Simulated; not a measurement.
## H-SiC-H chair monolayer in a perpendicular field

Wanted: the out-of-plane response of the H-SiC-H chair monolayer. A positive field points along +c.

Program: an electronic-structure code. Level of theory: plane-wave DFT, PBE-D3(BJ), built-in PAW (set soft_1); PAW set soft_1. Results are calculated unless marked as measured.

### 1. Starting point

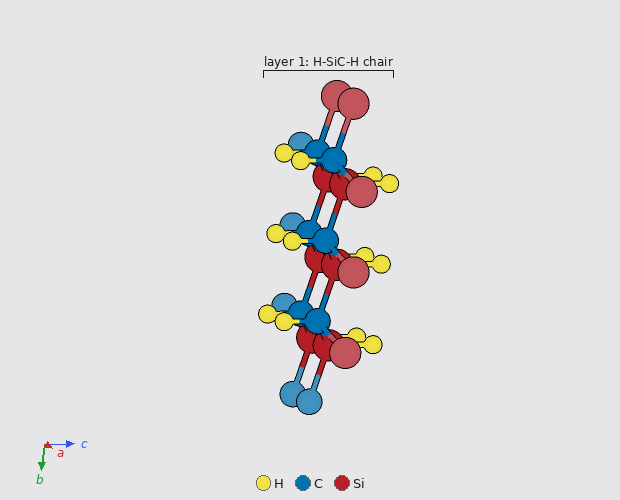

Start, viewed from the side, with the c axis across the page; hydrogen yellow, carbon blue, silicon red. 2×3×1 cells are drawn. Some periodic images of atoms are drawn too.

The cell holds 4 atoms: 2 H, 1 C and 1 Si. Cell: a = 3.086 Å, b = 3.086 Å, c = 37.213 Å, α = 90.0°, β = 90.0°, γ = 120.0°. Vacuum lies along c.

### 2. Relaxing the slab

The starting cell is a guess, so the in-plane lattice and the atoms are relaxed first, with the slab cut off from its images along the normal.

File input.yaml:

```yaml
crystal:
  lattice:
    - [3.0855, 0.0, 0.0]
    - [-1.54275, 2.6721213834, 0.0]
    - [0.0, 0.0, 37.2133333312]
  atoms:
    - { symbol: H, position: [0.6666666667, 0.3333333333, 0.458169115] }
    - { symbol: C, position: [0.6666666667, 0.3333333333, 0.4869222501] }
    - { symbol: Si, position: [0.3333333333, 0.6666666667, 0.5036725188] }
    - { symbol: H, position: [0.3333333333, 0.6666666667, 0.541830885] }
  periodic: [true, true, false]
kpoints:
  mp_grid: { grid: [12, 12, 1] }
hamiltonian:
  xc: pbe
  dispersion: d3bj
  pseudopotentials: { kind: paw, paw: { folder: soft_1 } }
scf:
  occupations: { method: fermi_dirac, width: 0.05 }
  convergence: { dr2_threshold: 1.0e-09 }
relax:
  f_tol: 0.004
  max_steps: 90
  cell: {}
output:
  write_potential: true
  write_density: true
  volumetric_format: npy
```

Started as:

```bash
dft run input.yaml --threads 2 --pin off --max-ram 3072MiB --backend cpu --events-out ev --progress --plain --runs-dir out
```

Numbers of over 12 decimals in the logs are rounded to 6 here.

Log:

```text
Warning: relax.cell: scf.convergence.dr2_threshold = 1e-9 eV is looser than the 2.32612896704e-10 eV advised for a relaxation that steers and ends on the stress (1e-10 eV for each atom of the cell: 4, times the square of relax.cell.stress_2d_tol = 0.05 N/m over 13.1 Å (the atoms' height at the walk's start and 5 Å past either face), 3.813e-2 GPa, over a crystal's default 0.05). What an SCF threshold leaves in a stress goes as its square root, and in the free energy as the threshold itself, and one threshold admits the most on a small cell: [figures from the program's tests cut] Set scf.convergence.dr2_threshold to 2.32612896704e-10 eV or tighter. [rest of the remark cut]
Engine: dft, aarch64-unknown-linux-gnu
Pseudopotentials: kind: paw
Pseudopotential: H, paw, valence charge 1, recommended cutoff 420 eV (normal), soft_1/H.paw
Pseudopotential: C, paw, valence charge 4, recommended cutoff 420 eV (normal), soft_1/C.paw
Pseudopotential: Si, paw, valence charge 4, recommended cutoff 420 eV (normal), soft_1/Si.paw
Functional definition: PBE
  parameter kappa = 0.804
  parameter beta = 0.066725
  exchange = pbe_x(kappa = kappa, mu = beta*pi^2/3)
  correlation = pbe_c(beta = beta)
Crystal: 4 atoms, lattice volume = 306.818 Å³
Basis set: ecut = 420 eV, 5981 PW (Γ), exchange–correlation on 48×48×500 points (8 copies of the dense FFT grid, shifted against one another)
Bands: 9, of which v1, the nominal top of the filled ones, is band 5 counted from 1 (4 counted from 0)
Symmetry: 6 space group operations
Space group: P3m1 (ITA 156), of the structure as read, at distance tolerance 6.7e-5 Å
k-points: 19 of 144 (time reversal used)
Non-local potential: H, projectors of the file, l = 0: 2, l = 1: 1
Non-local potential: C, projectors of the file, l = 0: 2, l = 1: 2, l = 2: 1
Non-local potential: Si, projectors of the file, l = 0: 2, l = 1: 2, l = 2: 1
PAW form: soft (Blöchl's): semilocal exchange-correlation on the pseudo side does not see the compensation charge
PAW one-centre angular grid: H, 110 points (default); XC on 64 Gauss nodes
PAW one-centre angular grid: C, 110 points (default); XC on 64 Gauss nodes
PAW one-centre angular grid: Si, 110 points (default); XC on 64 Gauss nodes
Initial density: superposition of atomic densities (neutral atoms: chi_scale 0, normalization atom)
Initial wavefunctions: pseudopotential atomic-orbital guess
Functional: x = pbe(κ = 0.804, μ = 0.219515), c = pbe(β = 0.066725)
SCF iter   1: F=—  HF=-922.095107 eV  |F-HF|=—  |Δ(HF+E_count)|=         —  Δρ=4.78e-2  dr2=8.69e0  ethr=3.10e-3  ⟨swp⟩=14.5  Hψ=2556  notcnv=0
preconditioner: auto → Resta (q_TF=auto, 1.542 Å⁻¹)  ε∞=1.2  [insulator: Δε(μ)=6.035 eV  Ē_g=13.779 eV  σ=0.050 eV  W_gap=1.00  n_scr=18 (ndim 8)  ℏωp=6.7 eV  f_vac=0.813  D(μ)=0.00/eV (n_scr^D=0)  ε∞_Penn≈1.2  vacuum switching on, ρ_ref=1.4e-2 e/Å³]
SCF iter   2: F=—  HF=-919.522935 eV  |F-HF|=—  |Δ(HF+E_count)|=    2.57e0  Δρ=1.92e-2  dr2=9.33e-1  ethr=3.10e-3  ⟨swp⟩=5.5  Hψ=804  notcnv=0
SCF iter   3: F=—  HF=-919.314914 eV  |F-HF|=—  |Δ(HF+E_count)|=   2.08e-1  Δρ=7.66e-3  dr2=2.12e-1  ethr=3.10e-3  ⟨swp⟩=5.1  Hψ=609  notcnv=0
SCF iter   4: F=—  HF=-919.286144 eV  |F-HF|=—  |Δ(HF+E_count)|=   2.88e-2  Δρ=3.31e-3  dr2=8.88e-2  ethr=2.12e-3  ⟨swp⟩=4.4  Hψ=567  notcnv=0
SCF iter   5: F=—  HF=-919.264535 eV  |F-HF|=—  |Δ(HF+E_count)|=   2.16e-2  Δρ=8.05e-4  dr2=4.60e-3  ethr=8.88e-4  ⟨swp⟩=4.1  Hψ=465  notcnv=0
SCF iter   6: F=—  HF=-919.264185 eV  |F-HF|=—  |Δ(HF+E_count)|=   3.50e-4  Δρ=1.81e-4  dr2=7.95e-5  ethr=4.60e-5  ⟨swp⟩=3.8  Hψ=436  notcnv=0
SCF iter   7: F=—  HF=-919.264227 eV  |F-HF|=—  |Δ(HF+E_count)|=   4.24e-5  Δρ=5.76e-5  dr2=9.36e-6  ethr=7.95e-7  ⟨swp⟩=3.0  Hψ=317  notcnv=0
SCF iter   8: F=—  HF=-919.264227 eV  |F-HF|=—  |Δ(HF+E_count)|=   3.52e-7  Δρ=9.65e-6  dr2=3.06e-7  ethr=9.36e-8  ⟨swp⟩=2.8  Hψ=290  notcnv=0
SCF iter   9: F=—  HF=-919.264216 eV  |F-HF|=—  |Δ(HF+E_count)|=   1.11e-5  Δρ=1.02e-6  dr2=6.74e-9  ethr=3.06e-9  ⟨swp⟩=3.1  Hψ=322  notcnv=0
SCF iter  10: F=-919.264216 eV  HF=-919.264216 eV  |F-HF|=2.15e-10  |Δ(HF+E_count)|=  4.48e-10  Δρ=3.07e-7  dr2=3.73e-10  ethr=1.00e-11  ⟨swp⟩=11.5  Hψ=1163  notcnv=0
SCF 1 converged in 10 iterations: F = -919.264216 eV  dr2 = 3.73e-10
  greatest PAW one-centre occupation: 0.650 electrons in one spin orbital (limit 2), on the C atom at site 1 (counted from 0), in its partial waves of l = 0
relax step   1: F+E_penalty+E_count = -919.26421635 eV  Δ(F+E_penalty+E_count) = +0.000e0 eV  max|allowed force component| = 2.120e0 eV/Å  Δτ_max = 0.0000 Å  P = +0.696 N/m  Ω = 306.818 Å³  fix = [c, alpha, beta]  reactions: c +0.000 N/m  (10 SCF iters, accepted)
Crystal: 4 atoms, lattice volume = 311.644 Å³
Basis set: ecut = 420 eV, 6065 PW (Γ), exchange–correlation on 48×48×500 points (8 copies of the dense FFT grid, shifted against one another)
Initial density: handed on by an earlier stage of this run
Initial wavefunctions: those handed on with the density
iter 1 solved again at ethr=2.75e-4 eV; its pass at ethr=3.10e-3 eV (dr2=2.75e-2 eV) is discarded
SCF iter   1: F=—  HF=-919.349645 eV  |F-HF|=—  |Δ(HF+E_count)|=         —  Δρ=2.07e-3  dr2=2.75e-2  ethr=2.75e-4  ⟨swp⟩=1.9  Hψ=1833  notcnv=0
preconditioner: auto → Resta (q_TF=auto, 1.538 Å⁻¹)  ε∞=1.3  [insulator: Δε(μ)=3.662 eV  Ē_g=11.416 eV  σ=0.050 eV  W_gap=1.00  n_scr=18 (ndim 8)  ℏωp=6.7 eV  f_vac=0.836  D(μ)=0.00/eV (n_scr^D=0)  ε∞_Penn≈1.3  vacuum switching on, ρ_ref=9.5e-3 e/Å³]
SCF iter   2: F=—  HF=-919.344117 eV  |F-HF|=—  |Δ(HF+E_count)|=   5.53e-3  Δρ=1.17e-3  dr2=7.58e-3  ethr=2.75e-4  ⟨swp⟩=5.2  Hψ=529  notcnv=0
SCF iter   3: F=—  HF=-919.342502 eV  |F-HF|=—  |Δ(HF+E_count)|=   1.61e-3  Δρ=5.42e-4  dr2=6.27e-4  ethr=7.58e-5  ⟨swp⟩=3.2  Hψ=384  notcnv=0
SCF iter   4: F=—  HF=-919.342446 eV  |F-HF|=—  |Δ(HF+E_count)|=   5.59e-5  Δρ=1.31e-4  dr2=5.24e-5  ethr=6.27e-6  ⟨swp⟩=2.9  Hψ=289  notcnv=0
SCF iter   5: F=—  HF=-919.342429 eV  |F-HF|=—  |Δ(HF+E_count)|=   1.76e-5  Δρ=3.19e-5  dr2=2.60e-6  ethr=5.24e-7  ⟨swp⟩=2.8  Hψ=297  notcnv=0
SCF iter   6: F=—  HF=-919.342433 eV  |F-HF|=—  |Δ(HF+E_count)|=   4.50e-6  Δρ=7.67e-6  dr2=3.81e-7  ethr=2.60e-8  ⟨swp⟩=3.0  Hψ=334  notcnv=0
SCF iter   7: F=—  HF=-919.342418 eV  |F-HF|=—  |Δ(HF+E_count)|=   1.50e-5  Δρ=1.42e-6  dr2=4.61e-9  ethr=3.81e-9  ⟨swp⟩=2.7  Hψ=268  notcnv=0
SCF iter   8: F=-919.342418 eV  HF=-919.342418 eV  |F-HF|=1.53e-11  |Δ(HF+E_count)|=   6.29e-9  Δρ=2.61e-7  dr2=3.64e-10  ethr=1.00e-11  ⟨swp⟩=11.8  Hψ=1240  notcnv=0
SCF 2 converged in 8 iterations: F = -919.342418 eV  dr2 = 3.64e-10
[...]
SCF iter   4: F=—  HF=-919.352632 eV  |F-HF|=—  |Δ(HF+E_count)|=   8.39e-6  Δρ=4.40e-5  dr2=1.05e-5  ethr=8.87e-7  ⟨swp⟩=2.6  Hψ=275  notcnv=0
SCF iter   5: F=—  HF=-919.352629 eV  |F-HF|=—  |Δ(HF+E_count)|=   2.61e-6  Δρ=2.02e-5  dr2=1.11e-6  ethr=1.05e-7  ⟨swp⟩=2.5  Hψ=267  notcnv=0
SCF iter   6: F=—  HF=-919.352618 eV  |F-HF|=—  |Δ(HF+E_count)|=   1.09e-5  Δρ=4.40e-6  dr2=5.32e-8  ethr=1.11e-8  ⟨swp⟩=2.8  Hψ=277  notcnv=0
SCF iter   7: F=—  HF=-919.352618 eV  |F-HF|=—  |Δ(HF+E_count)|=   5.11e-8  Δρ=7.29e-7  dr2=1.61e-9  ethr=5.32e-10  ⟨swp⟩=2.8  Hψ=283  notcnv=0
SCF iter   8: F=-919.352618 eV  HF=-919.352618 eV  |F-HF|=9.66e-12  |Δ(HF+E_count)|=   7.47e-9  Δρ=1.60e-7  dr2=6.91e-11  ethr=1.00e-11  ⟨swp⟩=10.5  Hψ=1097  notcnv=0
SCF 3 converged in 8 iterations: F = -919.352618 eV  dr2 = 6.91e-11
  greatest PAW one-centre occupation: 0.648 electrons in one spin orbital (limit 2), on the C atom at site 1 (counted from 0), in its partial waves of l = 0
relax step   3: F+E_penalty+E_count = -919.35261836 eV  Δ(F+E_penalty+E_count) = -1.020e-2 eV  max|allowed force component| = 1.121e-1 eV/Å  Δτ_max = 0.0248 Å  P = -0.008 N/m  Ω = 311.494 Å³  energy of the carried Pulay correction = -6.458e-4 eV  fix = [c, alpha, beta]  reactions: c -0.000 N/m  (8 SCF iters, accepted)
[...]
relax step   4: F+E_penalty+E_count = -919.35276774 eV  Δ(F+E_penalty+E_count) = -1.494e-4 eV  max|allowed force component| = 3.683e-3 eV/Å  Δτ_max = 0.0026 Å  P = -0.031 N/m  Ω = 311.756 Å³  energy of the carried Pulay correction = -6.816e-4 eV  fix = [c, alpha, beta]  reactions: c -0.000 N/m  (6 SCF iters, accepted)
Initial wavefunctions: pseudopotential atomic-orbital guess (no wavefunctions were taken with the density)
iter 1 solved again at ethr=1.50e-6 eV; its pass at ethr=3.10e-3 eV (dr2=1.50e-4 eV) is discarded
SCF iter   1: F=—  HF=-919.351855 eV  |F-HF|=—  |Δ(HF+E_count)|=         —  Δρ=6.99e-5  dr2=4.19e-7  ethr=1.50e-6  ⟨swp⟩=4.9  Hψ=2974  notcnv=0
eigensolver tolerance schedule: the retry pair's looser diagonalisation over-reported the residual by 357.94 of it (diagonalisation noise at 0.21 of the residual, at the tolerance the schedule requests for it); recorded, not acted on — ethr = c·dr2/N_el stays at c = 1.0e-1
preconditioner: auto → Resta (q_TF=auto, 1.538 Å⁻¹)  ε∞=1.3  [insulator: Δε(μ)=3.704 eV  Ē_g=11.390 eV  σ=0.050 eV  W_gap=1.00  n_scr=18 (ndim 8)  ℏωp=6.7 eV  f_vac=0.834  D(μ)=0.00/eV (n_scr^D=0)  ε∞_Penn≈1.3  vacuum switching on, ρ_ref=9.4e-3 e/Å³]
SCF iter   2: F=—  HF=-919.352860 eV  |F-HF|=—  |Δ(HF+E_count)|=   1.00e-3  Δρ=3.50e-5  dr2=1.25e-7  ethr=4.19e-9  ⟨swp⟩=3.5  Hψ=440  notcnv=0
SCF iter   3: F=—  HF=-919.353441 eV  |F-HF|=—  |Δ(HF+E_count)|=   5.82e-4  Δρ=5.06e-6  dr2=1.74e-7  ethr=1.25e-9  ⟨swp⟩=3.2  Hψ=367  notcnv=0
SCF iter   4: F=—  HF=-919.353468 eV  |F-HF|=—  |Δ(HF+E_count)|=   2.67e-5  Δρ=8.57e-7  dr2=2.26e-9  ethr=1.25e-9  ⟨swp⟩=2.7  Hψ=275  notcnv=0
iter 5 met the thresholds in force, and the SCF goes on: an eigenvalue changes by 12.62 meV, over its tolerance of 1.02 meV (output.eigenvalues, Limitations)
SCF iter   5: F=-919.353469 eV  HF=-919.353469 eV  |F-HF|=2.74e-7  |Δ(HF+E_count)|=   6.24e-7  Δρ=2.81e-7  dr2=1.53e-10  ethr=1.00e-11  ⟨swp⟩=20.1  Hψ=1871  notcnv=0
iter 6 met the thresholds in force, and the SCF goes on: an eigenvalue changes by 4.35 meV, over its tolerance of 1.02 meV (output.eigenvalues, Limitations)
SCF iter   6: F=-919.353469 eV  HF=-919.353469 eV  |F-HF|=4.27e-9  |Δ(HF+E_count)|=   2.69e-7  Δρ=8.79e-8  dr2=1.24e-11  ethr=1.53e-12  ⟨swp⟩=9.9  Hψ=1307  notcnv=0
Mixer restart at iter 6: flushing history
SCF iter   7: F=-919.353469 eV  HF=-919.353469 eV  |F-HF|=2.61e-12  |Δ(HF+E_count)|=   4.27e-9  Δρ=2.95e-8  dr2=5.62e-12  ethr=1.00e-12  ⟨swp⟩=7.1  Hψ=1064  notcnv=0
SCF 5 converged in 7 iterations: F = -919.353469 eV  dr2 = 5.62e-12
relax step   5: F+E_penalty+E_count = -919.35346886 eV  Δ(F+E_penalty+E_count) = -7.011e-4 eV  max|allowed force component| = 3.534e-3 eV/Å  Δτ_max = 0.0000 Å  P = -0.021 N/m  Ω = 311.756 Å³  fix = [c, alpha, beta]  reactions: c -0.000 N/m  stress off target by 2.09e-2 N/m on what of the cell is left free  SCF on the basis re-selected at this cell (its energy is not comparable with the rows above)  (7 SCF iters)
basis re-selected at this cell: Δ(F+E_penalty+E_count) = -7.011e-4 eV, ΔP = +0.010 N/m vs the last step (what re-selecting the basis moved, of the pressure what is left beyond the Pulay correction that the steps carried, after the strain that the cell walked since its last selection, with what the two solves' SCF thresholds leave and, on support functions, any second-order correction that the steps lacked; it is no m [...]
WARN: The input density's exchange-correlation potential varies sharply where the density is thin. Do not read a vacuum level from v_tot or v_xc, or from such a field of the output density. On a cell that repeats whose density bears no net charge and no dipole along the vacuum's axis use v_es (v_loc + v_h of the components); under efield.dipole_correction with no amplitude use v_es + v_field, which holds any external [...]
SCF converged after 7 iterations
an eigenvalue changed by more than its tolerance at an iteration that met the thresholds in force, so the SCF went on 2 times, its first undamped step at iteration 6: the last check found none over its tolerance
Free energy (F): -919.353469 eV
Harris-Foulkes:  -919.353469 eV  (|F-HF|=2.61e-12)
Internal energy: -919.353469 eV  (E = F + TS)
E sigma→0 (E₀):  -919.353469 eV
Fermi energy:    -3.471488 eV
--- Per-component energies (eV) ---
  E_band       = -105.873452
  E_kinetic    = 158.546403
  E_local      = -9113.019276  (includes V_loc(G=0)·N_el)
  E_nonlocal   = 46.805761
  E_hartree    = 4471.522548
  E_xc         = -122.487015
  E_vxc        = -130.203518  (∫ρ·V_xc dr)
  E_paw        = -612.974779  (= ΣΔE_a)
  E_vpaw       = -11.045861  (= ΣTr[D̂ρ^β])
  E_aug_tail   = -0.002004  (compensation charges beyond the density's cutoff)
  E_ewald      = 4252.597982
  E_disp       = -0.343089  (pairwise vdW)
  E_smearing   = -0.000000  (= −TS)
  E_closure    = 0.000000  (closes the sum)
  Σ components = -919.353469   (vs F -919.353469, Δ=0.00e0)
--- Forces (eV/Å), atoms counted from 1 ---
  atom   1  H      0.00000000    -0.00000000     0.00153867
  atom   2  C      0.00000000     0.00000000    -0.00146202
  atom   3  Si     0.00000000    -0.00000000    -0.00353422
  atom   4  H      0.00000000     0.00000000     0.00345598
  max |Σ_I F_I| component: 1.59e-6 eV/Å
--- 2D stress c σ (N/m, compression-positive) ---
       -0.020904       0.000000       0.000000
        0.000000      -0.020904       0.000000
        0.000000       0.000000      -0.000000
  P = ½ c Tr σ = -0.0209 N/m
--- Band table (eV; the first three rows and the last of 19) ---
  k-point 0: bands = ["-18.8013", "-12.4137", "-7.7476", "-5.3533", "-5.3533", "-1.6125 (-1.6125°)", "-0.7022", "-0.1501", "0.2590"]
  k-point 1: bands = ["-18.6944", "-12.3349", "-7.7143", "-5.9113", "-5.4995", "-1.4844 (-1.4844°)", "-0.5592", "-0.0073", "0.3706"]
  k-point 2: bands = ["-18.3793", "-12.1166", "-7.6825", "-7.1062", "-5.8590", "-1.1213 (-1.1213°)", "-0.1327", "0.4135", "0.5864"]
  k-point 18: bands = ["-15.8389", "-12.0681", "-9.8838", "-9.2942", "-7.5013", "-0.0943", "1.8683", "1.9415", "4.1609"]
  ° read free of the cell's end (the report's vacuum.weakly_bound_levels)
--- Relaxed structure (4 steps of the walk, 4 accepted, 1 SCFs on fresh bases) ---
  F+E_penalty+E_count = -919.35346886 eV   max|allowed force component| = 3.534e-3 eV/Å   (the final SCF, on the basis selected at the relaxed cell)
  cell:  # Å, volume = 311.7556 Å³
    - [3.110230, 0, 0]
    - [-1.555115, 2.693538, 0]
    - [0, 0, 37.2133333312]
  atoms:
    - { symbol: H, position: [0.666667, 0.333333, 0.457555] }
    - { symbol: C, position: [0.666667, 0.333333, 0.487281] }
    - { symbol: Si, position: [0.333333, 0.666667, 0.502788] }
    - { symbol: H, position: [0.333333, 0.666667, 0.542971] }
```

Wall time 19 s (2 threads of Arm Neoverse V2, shared host); peak memory 0.46 GiB; 35 s of CPU time.

The steps of the relaxation:

```tsv
step	energy less that of the first step (eV)	largest force component (eV/Å)	volume (Å³)
1	0.0000	2.1199	306.82
2	-0.0782	0.5142	311.64
3	-0.0884	0.1121	311.49
4	-0.0886	0.0037	311.76
5*	-0.0893	0.0035	311.76
```

Relaxation steps marked * repeat the geometry before them on a plane-wave basis chosen anew for their cell, so energy and pressure can jump there.

Forces are held to the 6 operations that the run works with; a distortion that breaks them can't arise in this run.

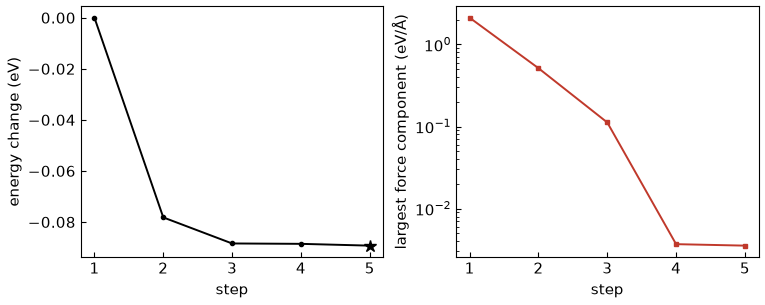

Energy and largest force along the relaxation. Stars mark steps on a basis chosen anew.

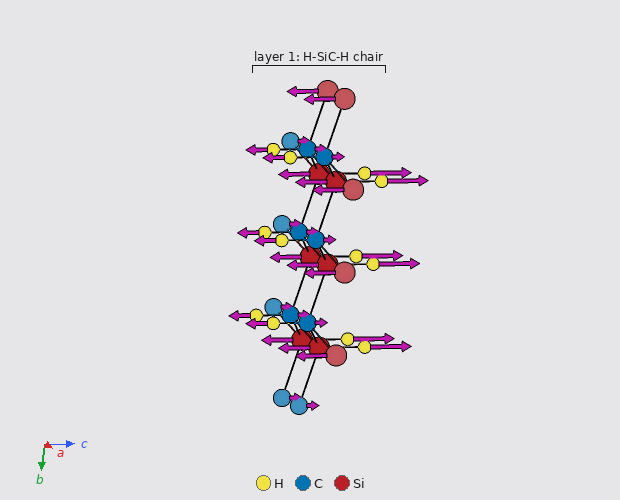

Displacements in the relaxation, exaggerated, measured against the changing cell; the longest in the cell stands for 0.04 Å. 2×3×1 cells are drawn. Some periodic images of atoms are drawn too.

```tsv
cell as run	before	after	change
a (Å)	3.086	3.110	+0.8 %
b (Å)	3.086	3.110	+0.8 %
```

The atoms that moved most (Å, along periodic axes as changes of fractional coordinates times the final cell, across vacuum about the mean position):

```tsv
atom	dx	dy	dz	length
H4	0.000	0.000	0.042	0.042
Si3	0.000	0.000	-0.033	0.033
H1	0.000	0.000	-0.023	0.023
C2	0.000	0.000	0.013	0.013
```

The relaxed structure:

```xyz
4
Lattice="3.1102 0.0000 0.0000 -1.5551 2.6935 0.0000 0.0000 0.0000 37.2133" Properties=species:S:1:pos:R:3
H     1.5551    0.8978   17.0271
C     1.5551    0.8978   18.1334
Si    0.0000    1.7957   18.7104
H     0.0000    1.7957   20.2058
```

This step gave:

```yaml
gap_on_the_k_mesh: 3.741 eV
```

The lattice constant a goes from 3.086 to 3.110 Å.

[end of part 1 of 2]

[Logs are printed without paths, hosts, clocks, repeated set-up lines and the standing remarks that a program may print on its own settings, such as how far it seeks lower states.]

[Hosts, paths, dates, database ids (printed as entryN), source tags and the programs' standing remarks are cut or masked in the printed files.]

[Maps of the electrostatic potential energy from the program leave out the sawtooth potential of an applied field or a dipole correction, so their vacuum need not be flat; planar profiles and work functions include it.]
